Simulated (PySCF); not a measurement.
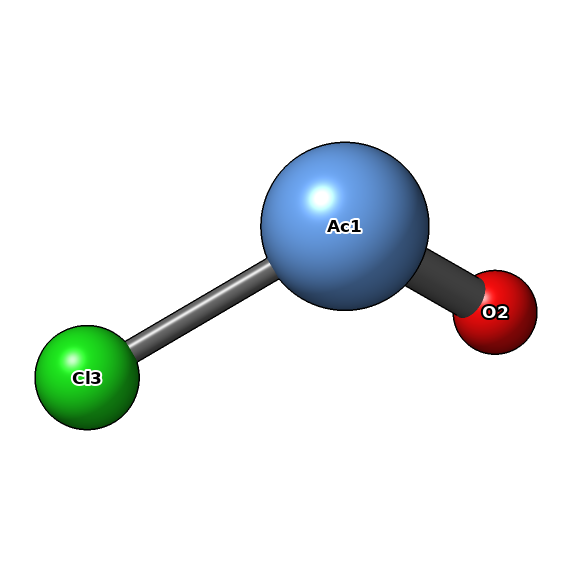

The thickness of each stick grows with its Mayer bond order. The species is neutral and a spin singlet. The computed structure is the end point of a B3LYP/RSC97/def2-SVP with core potentials optimisation. Level of theory: B3LYP/RSC97/def2-SVP, core potentials on Ac (PySCF 2.14.0).

List the Mayer bond orders of Ac1–O2, Ac1–Cl3.

```csv
bond,Mayer order,length (Å)
Ac1–O2,2.38,1.967
Ac1–Cl3,1.21,2.749
```

The search tried a few shapes and spins; others may lie lower.

The PySCF run behind this (3 atoms in its input) needed 59 s (wall time) on 4 threads (processor not recorded).
